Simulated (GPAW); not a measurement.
**STM contrast on 1T-PbSSe monolayer**

Wanted: filled- and empty-state images of 1T-PbSSe monolayer, with its work function.

Main program and level: GPAW 26.7.0; GPAW, PAW setups; layer in a repeated cell with vacuum, relaxation of atoms and in-plane cell, in the first sound run; inputs show where later runs differ.

## Step 1: The structure

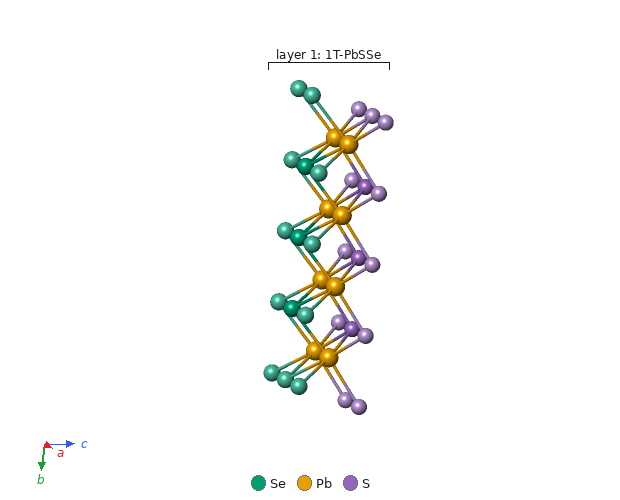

The cell as given, from the side, with the c axis across the page (selenium teal, lead orange, sulfur purple). 1×3×1 cells are drawn. Some periodic images of atoms are drawn too.

The cell holds 3 atoms: 1 Se, 1 Pb and 1 S. Its edges and angles: a = 3.521 Å, b = 3.521 Å, c = 16.759 Å, α = 90.0°, β = 90.0°, γ = 120.0°. Vacuum lies along c.

## Step 2: Relaxing the atoms

Forces are removed first; all later runs use this geometry.

run.py

```python
import json
import numpy as np
from ase import Atoms
from ase.filters import FrechetCellFilter
from ase.optimize import BFGS
from gpaw import GPAW, PW

slab = Atoms(
    ['Se', 'Pb', 'S'],
    positions=[
        [1.76030, 1.01631, 7.00000],
        [0.00000, 0.00000, 8.51315],
        [-0.00000, 2.03261, 9.75892]],
    cell=[[3.52059, 0.0, 0.0], [-1.7603, 3.04892, 0.0], [0.0, 0.0, 16.7589]],
    pbc=[True, True, True])

slab.calc = GPAW(mode=PW(600), xc='PBE', kpts={'size': (9, 9, 1), 'gamma': True},
                 occupations={'name': 'fermi-dirac', 'width': 0.05}, nbands='200%',
                 convergence={'density': 1e-05}, maxiter=200,
                 symmetry={'tolerance': 1e-3}, txt='slab.txt')
result = {}
# The in-plane cell is free; stress needs a cell that repeats along all three vectors
path = []
opt = BFGS(FrechetCellFilter(slab, mask=[1, 1, 0, 0, 0, 1]), maxstep=0.2)
opt.attach(lambda: path.append((slab.get_potential_energy(), slab.positions.tolist(), slab.get_forces().tolist())))
result['relaxed'] = bool(opt.run(fmax=0.02, steps=45))
result['path'] = path
result['cell'] = slab.cell.tolist()
print('in-plane lattice', slab.cell.cellpar().round(4)[[0, 1, 5]])
energy = slab.get_potential_energy()
fermi = slab.calc.get_fermi_level()
v = slab.calc.get_electrostatic_potential().mean((0, 1)) - fermi
n = slab.calc.get_pseudo_density().mean((0, 1))
L = slab.cell[2, 2]
z = np.arange(len(v)) * L / len(v)
low, high = slab.positions[:, 2].min(), slab.positions[:, 2].max()
below, above = np.interp([low - 4.8, high + 4.8], z, v)
slopes = [np.interp(x, z, np.gradient(v, z)) for x in (low - 4.8, high + 4.8)]
eps = np.array([[slab.calc.get_eigenvalues(k, s) for k in range(len(slab.calc.get_ibz_k_points()))]
                for s in range(slab.calc.get_number_of_spins())]) - fermi
top, bottom = eps[eps < 0].max(), eps[eps > 0].min()
dipole = slab.get_dipole_moment()[2]
print(f'energy {energy:.4f} eV, Fermi level {fermi:.4f} eV, dipole {dipole:.5f} e A')
print(f'potential 4.8 A off the faces, from the Fermi level: lower {below:.4f} eV, upper {above:.4f} eV')
print(f'slope of the potential there: lower {slopes[0]:.5f}, upper {slopes[1]:.5f} eV/A')
print(f'nearest levels on the mesh: {top:.4f} and {bottom:.4f} eV')
print('magnetic moment', round(slab.get_magnetic_moment(), 3))
result.update(energy=energy, fermi=fermi, dipole=dipole, below=below, above=above, slopes=slopes, edges=[top, bottom],
              z=z.tolist(), v=v.tolist(), n=n.tolist(), positions=slab.positions.tolist(),
              forces=slab.get_forces(apply_constraint=False).tolist(), moments=slab.get_magnetic_moments().tolist())
json.dump(result, open('result.json', 'w'))
```

On the command line:

```
$ OMP_NUM_THREADS=1 OPENBLAS_NUM_THREADS=1 python run.py
```

Output:

```text
Step          Energy          fmax
BFGS:    0       -8.875753        5.870629
BFGS:    1      -10.216273        3.430348
BFGS:    2      -11.203874        1.165790
BFGS:    3      -11.340741        0.450391
BFGS:    4      -11.359196        0.169495
BFGS:    5      -11.361292        0.181355
BFGS:    6      -11.363294        0.160344
BFGS:    7      -11.365519        0.161902
BFGS:    8      -11.367026        0.137623
BFGS:    9      -11.367952        0.127920
BFGS:   10      -11.368508        0.077832
BFGS:   11      -11.368769        0.025108
BFGS:   12      -11.368837        0.004690
in-plane lattice [  3.9226   3.9226 120.0001]
energy -11.3676 eV, Fermi level -2.2256 eV, dipole -0.03853 e A
potential 4.8 A off the faces, from the Fermi level: lower 6.0162 eV, upper 6.1397 eV
slope of the potential there: lower -0.03133, upper -0.03122 eV/A
nearest levels on the mesh: -0.1616 and 0.1630 eV
magnetic moment 0.0
```

The job ended after 7.5 min (1 thread of Arm Neoverse V2, shared host; peak memory 0.39 GiB).

Numbers from this step:

| Item | Value |
| --- | --- |
| dipole along the normal | -0.03853 e·Å |
| levels nearest the Fermi level on the mesh | -0.1616, 0.1630 eV from the Fermi level |

The electrostatic potential energy of an electron (without an applied field's), less the Fermi level, planar mean by z:

| z (Å) | electrostatic potential energy of an electron (without an applied field's), less the Fermi level, planar mean (eV) |
| --- | --- |
| 0 | 6.08 |
| 2 | 6.02 |
| 4 | 5.94 |
| 6 | 2.20 |
| 8 | -8.07 |
| 10 | -10.6 |
| 12 | 6.15 |
| 14 | 6.16 |
| 16 | 6.10 |

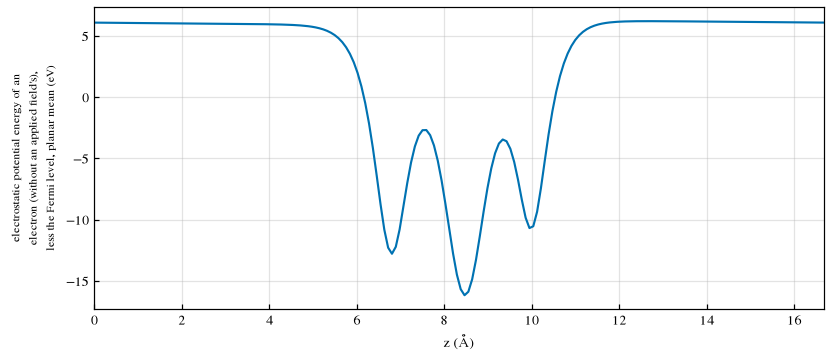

Electrostatic potential energy of an electron (without an applied field's), less the Fermi level, planar mean against z.

Table of pseudo valence density, planar mean by z:

| z (Å) | pseudo valence density, planar mean (e/Å³) |
| --- | --- |
| 3 | 2.6e-5 |
| 4 | 4.9e-4 |
| 5 | 0.00964 |
| 6 | 0.157 |
| 7 | 0.252 |
| 8 | 0.484 |
| 9 | 0.472 |
| 10 | 0.273 |
| 11 | 0.0810 |
| 12 | 0.00390 |
| 13 | 1.9e-4 |
| 14 | 9.2e-6 |

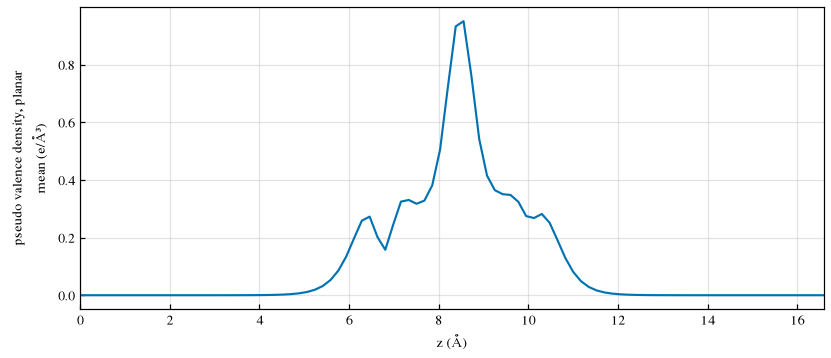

Pseudo valence density, planar mean against z.

The relaxation lowered the energy of the cell by 2.49 eV (energies extrapolated to zero smearing; the optimiser's log prints free energies). The largest force left on a free atom is 0.0047 eV/Å.

## Step 3: Plane waves, PBE

With the geometry fixed, the planar mean of the potential gives the vacuum level on each side.

This step: GPAW, PAW setups; slab in vacuum (GPAW 26.7.0).

The cell differs from the one that the last finished run ended in (c 16.759 → 17.209 Å).

run.py

```python
import json
import numpy as np
from ase import Atoms
from ase.dft.stm import STM
from gpaw import GPAW, PW

slab = Atoms(
    ['Se', 'Pb', 'S'],
    positions=[
        [1.96132, 1.13237, 7.00000],
        [-0.00000, 0.00000, 8.68540],
        [0.00000, 2.26472, 10.20889]],
    cell=[[3.92262, 0.0, 0.0], [-1.96131, 3.39709, 0.0], [0.0, 0.0, 17.2089]],
    pbc=[True, True, False])

slab.calc = GPAW(mode=PW(400), xc='PBE', kpts={'size': (9, 9, 1), 'gamma': True},
                 occupations={'name': 'fermi-dirac', 'width': 0.05}, nbands='200%',
                 convergence={'density': 1e-05}, maxiter=200,
                 poissonsolver={'dipolelayer': 'xy'},
                 symmetry={'tolerance': 1e-3}, txt='slab.txt')
result = {}
energy = slab.get_potential_energy()
fermi = slab.calc.get_fermi_level()
v = slab.calc.get_electrostatic_potential().mean((0, 1)) - fermi
n = slab.calc.get_pseudo_density().mean((0, 1))
L = slab.cell[2, 2]
z = np.arange(len(v)) * L / len(v)
low, high = slab.positions[:, 2].min(), slab.positions[:, 2].max()
below, above = np.interp([low - 4.8, high + 4.8], z, v)
slopes = [np.interp(x, z, np.gradient(v, z)) for x in (low - 4.8, high + 4.8)]
eps = np.array([[slab.calc.get_eigenvalues(k, s) for k in range(len(slab.calc.get_ibz_k_points()))]
                for s in range(slab.calc.get_number_of_spins())]) - fermi
top, bottom = eps[eps < 0].max(), eps[eps > 0].min()
dipole = slab.get_dipole_moment()[2]
print(f'energy {energy:.4f} eV, Fermi level {fermi:.4f} eV, dipole {dipole:.5f} e A')
print(f'potential 4.8 A off the faces, from the Fermi level: lower {below:.4f} eV, upper {above:.4f} eV')
print(f'slope of the potential there: lower {slopes[0]:.5f}, upper {slopes[1]:.5f} eV/A')
print(f'nearest levels on the mesh: {top:.4f} and {bottom:.4f} eV')
print('magnetic moment', round(slab.get_magnetic_moment(), 3))
result.update(energy=energy, fermi=fermi, dipole=dipole, below=below, above=above, slopes=slopes, edges=[top, bottom],
              z=z.tolist(), v=v.tolist(), n=n.tolist(), positions=slab.positions.tolist(),
              forces=slab.get_forces(apply_constraint=False).tolist(), moments=slab.get_magnetic_moments().tolist())

# Images need the states of the whole zone, up to time reversal
slab.calc = slab.calc.fixed_density(symmetry={'point_group': False}, txt='states.txt', nbands='260%',
                                    convergence={'bands': 'CBM+0.8'})
stm = STM(slab)
result['stm'] = []
for bias in [-0.5, 0.5]:
    height = high + 3.5
    current = stm.get_averaged_current(bias, height)
    x, y, h = stm.scan(bias, current)
    i, f = divmod(height / L * stm.ldos.shape[2], 1)
    I = abs((1 - f) * stm.ldos[:, :, int(i)] + f * stm.ldos[:, :, int(i) + 1])
    print(f'bias {bias} V: mean current at 3.5 A {current:.4e}, corrugation {np.ptp(h):.4f} A')
    result['stm'].append(dict(bias=bias, current=current, h=(h - high).tolist(), I=I.tolist()))
json.dump(result, open('result.json', 'w'))
```

Output:

```text
energy -11.2610 eV, Fermi level -2.3302 eV, dipole -0.02659 e A
potential 4.8 A off the faces, from the Fermi level: lower 5.9024 eV, upper 6.2641 eV
slope of the potential there: lower -0.00014, upper 0.00007 eV/A
nearest levels on the mesh: -0.1613 and 0.1625 eV
magnetic moment 0.0
bias -0.5 V: mean current at 3.5 A 4.7986e-07, corrugation 0.1131 A
bias 0.5 V: mean current at 3.5 A 7.7308e-07, corrugation 0.4768 A
```

Wall time 69 s (1 thread); peak memory 0.37 GiB.

This step gave:

- dipole along the normal: -0.02659 e·Å
- levels nearest the Fermi level on the mesh: -0.1613, 0.1625 eV from the Fermi level
- upper work function: 6.264 eV
- lower work function: 5.902 eV
- corrugation -0.5: 0.1131 Å
- corrugation 0.5: 0.4768 Å

Electrostatic potential energy of an electron (without an applied field's), less the Fermi level, planar mean against z:

| z (Å) | electrostatic potential energy of an electron (without an applied field's), less the Fermi level, planar mean (eV) |
| --- | --- |
| 0 | 6.08 |
| 1 | 5.90 |
| 2 | 5.90 |
| 3 | 5.90 |
| 4 | 5.90 |
| 5 | 5.80 |
| 6 | 3.86 |
| 7 | -12.7 |
| 8 | -4.33 |
| 9 | -11.9 |
| 10 | -8.68 |
| 11 | 3.27 |
| 12 | 6.13 |
| 13 | 6.26 |
| 14 | 6.26 |
| 15 | 6.26 |
| 16 | 6.26 |
| 17 | 6.19 |

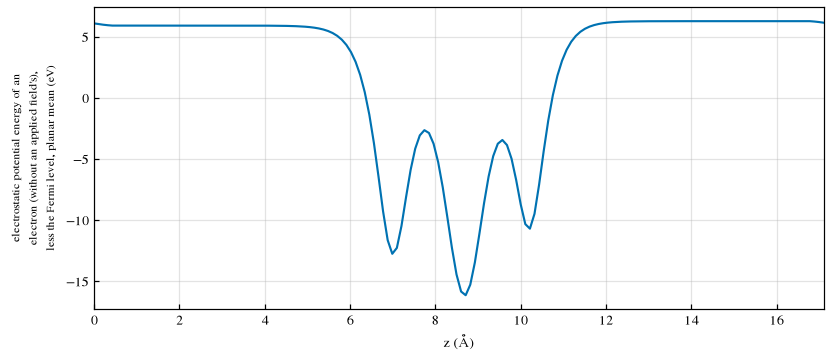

Electrostatic potential energy of an electron (without an applied field's), less the Fermi level, planar mean, plotted against z.

Table of pseudo valence density, planar mean by z:

| z (Å) | pseudo valence density, planar mean (e/Å³) |
| --- | --- |
| 3 | 1.3e-5 |
| 4 | 2.8e-4 |
| 5 | 0.00529 |
| 6 | 0.0942 |
| 7 | 0.184 |
| 8 | 0.364 |
| 9 | 0.674 |
| 10 | 0.315 |
| 11 | 0.141 |
| 12 | 0.00746 |
| 13 | 3.5e-4 |
| 14 | 1.6e-5 |

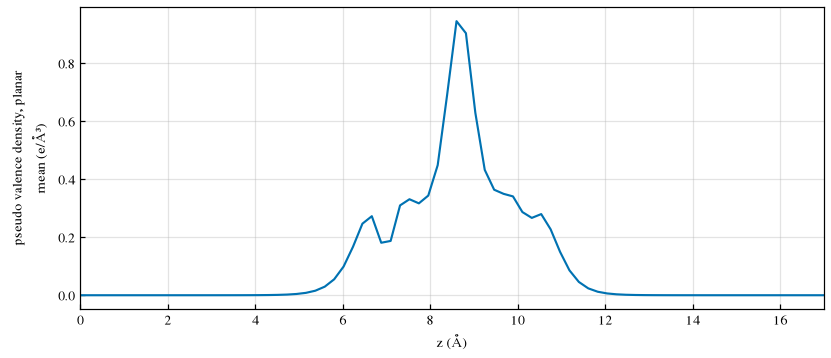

Pseudo valence density, planar mean against z.

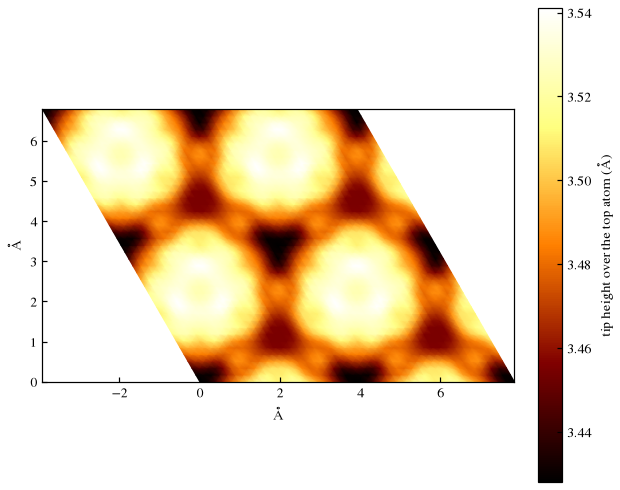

Tip height over the top atom over a1 and a2. Sample bias -0.5 V, constant current at the mean current 3.5 Å over the top atom. The cell is repeated, with its origin at the lower left corner.

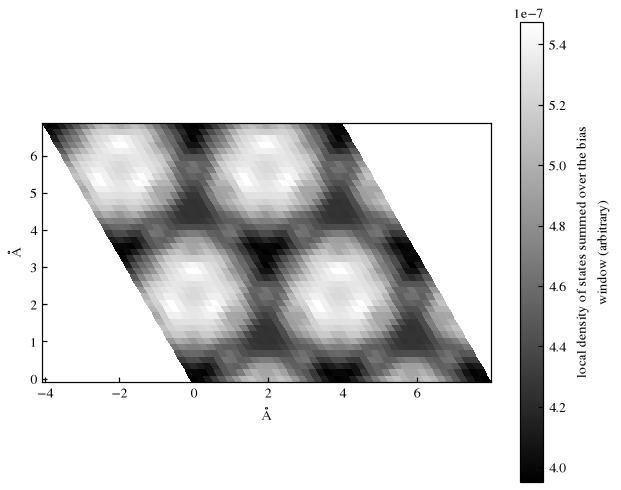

Local density of states summed over the bias window over a1 and a2. Sample bias -0.5 V, constant height 3.5 Å over the top atom. The cell is repeated, with its origin at the lower left corner.

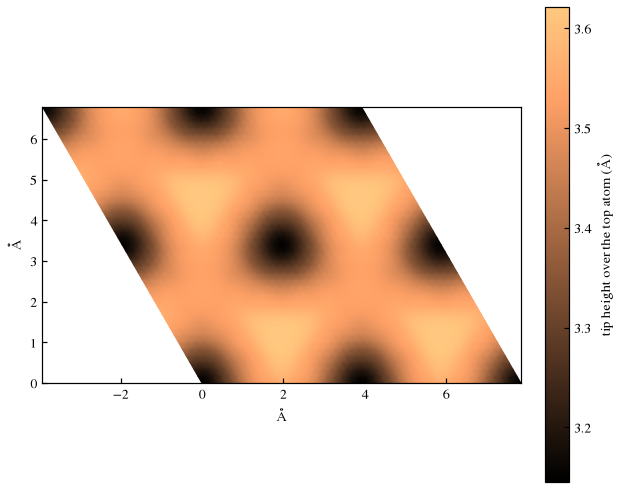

Tip height over the top atom over a1 and a2. Sample bias 0.5 V, constant current at the mean current 3.5 Å over the top atom. The cell is repeated, with its origin at the lower left corner.

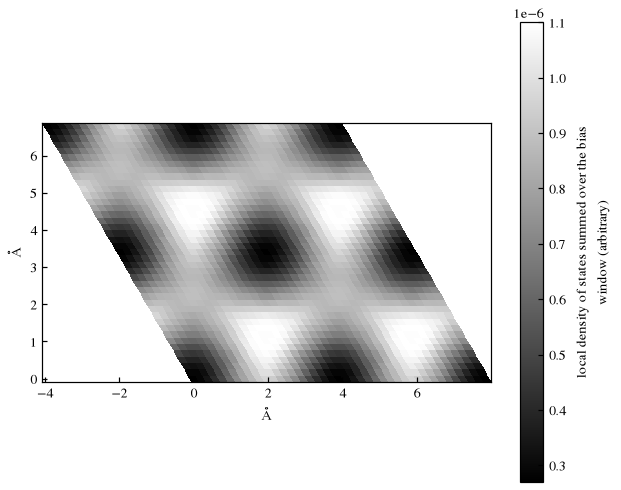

Local density of states summed over the bias window over a1 and a2. Sample bias 0.5 V, constant height 3.5 Å over the top atom. The cell is repeated, with its origin at the lower left corner.

The potential is flat to 1.4e-4 eV/Å where it is read, so the vacuum is wide enough.

## Step 4: A changed run

One more run, with changed settings.

run.py

```python
import json
import numpy as np
from ase import Atoms
from gpaw import GPAW, PW

slab = Atoms(
    ['Se', 'Pb', 'S'],
    positions=[
        [1.96132, 1.13237, 7.00000],
        [-0.00000, 0.00000, 8.68540],
        [0.00000, 2.26472, 10.20889]],
    cell=[[3.92262, 0.0, 0.0], [-1.96131, 3.39709, 0.0], [0.0, 0.0, 17.2089]],
    pbc=[True, True, False])

slab.calc = GPAW(mode=PW(400), xc='PBE', kpts={'size': (9, 9, 1), 'gamma': True},
                 occupations={'name': 'fermi-dirac', 'width': 0.05}, nbands='200%',
                 convergence={'density': 1e-05}, maxiter=75,
                 poissonsolver={'dipolelayer': 'xy'},
                 symmetry={'tolerance': 1e-3}, txt='slab.txt')
result = {}
energy = slab.get_potential_energy()
fermi = slab.calc.get_fermi_level()
v = slab.calc.get_electrostatic_potential().mean((0, 1)) - fermi
n = slab.calc.get_pseudo_density().mean((0, 1))
L = slab.cell[2, 2]
z = np.arange(len(v)) * L / len(v)
low, high = slab.positions[:, 2].min(), slab.positions[:, 2].max()
below, above = np.interp([low - 1.0, high + 1.0], z, v)
slopes = [np.interp(x, z, np.gradient(v, z)) for x in (low - 1.0, high + 1.0)]
eps = np.array([[slab.calc.get_eigenvalues(k, s) for k in range(len(slab.calc.get_ibz_k_points()))]
                for s in range(slab.calc.get_number_of_spins())]) - fermi
top, bottom = eps[eps < 0].max(), eps[eps > 0].min()
dipole = slab.get_dipole_moment()[2]
print(f'energy {energy:.4f} eV, Fermi level {fermi:.4f} eV, dipole {dipole:.5f} e A')
print(f'potential 1.0 A off the faces, from the Fermi level: lower {below:.4f} eV, upper {above:.4f} eV')
print(f'slope of the potential there: lower {slopes[0]:.5f}, upper {slopes[1]:.5f} eV/A')
print(f'nearest levels on the mesh: {top:.4f} and {bottom:.4f} eV')
print('magnetic moment', round(slab.get_magnetic_moment(), 3))
result.update(energy=energy, fermi=fermi, dipole=dipole, below=below, above=above, slopes=slopes, edges=[top, bottom],
              z=z.tolist(), v=v.tolist(), n=n.tolist(), positions=slab.positions.tolist(),
              forces=slab.get_forces(apply_constraint=False).tolist(), moments=slab.get_magnetic_moments().tolist())
json.dump(result, open('result.json', 'w'))
```

Output:

```text
energy -11.2610 eV, Fermi level -2.3302 eV, dipole -0.02659 e A
potential 1.0 A off the faces, from the Fermi level: lower 3.8616 eV, upper 4.6810 eV
slope of the potential there: lower -6.05150, upper 4.94894 eV/A
nearest levels on the mesh: -0.1613 and 0.1625 eV
magnetic moment 0.0
```

It took 19 s on 1 thread; peak memory 0.2 GiB.

The run finished. A setting was moved off its sound value on purpose, so it serves as a test and not as the result.

The fault put into the input: the potential probed 1 A off the face (probe = 1.0).

## Step 5: Summary of results

| Item | Value |
| --- | --- |
| work function, upper and lower face | 6.264 and 5.902 eV |
| dipole along the normal | -0.0266 e Å |
| corrugation at -0.5 V | 0.113 Å |
| corrugation at 0.5 V | 0.477 Å |

The corrugation at constant current is largest at 0.5 V, where the tip height varies by 0.48 Å over the cell. Negative sample bias images filled states, positive bias empty ones. The two faces differ by 0.36 eV, the step that the slab's dipole makes (e p/(ε0 A) gives 0.36 eV), so the dipole layer is needed. The images are of Tersoff-Hamann type: an s-wave tip, no tip-sample forces, heights closer than in a microscope. The starting lattice was a guess from atomic radii; the relaxation moved it by 11 %. The relaxation of atoms and cell ran in a fully periodic cell without the dipole layer, so the atoms of this polar layer felt a small spurious field. The layer's cell and atoms come from the relaxation; spin-orbit coupling and temperature are left out.

[Logs are printed without paths, hosts, clocks, repeated set-up lines and the standing remarks that a program may print on its own settings, such as how far it seeks lower states.]

[Hosts, paths, dates, database ids (printed as entryN), source tags and the programs' standing remarks are cut or masked in the printed files.]
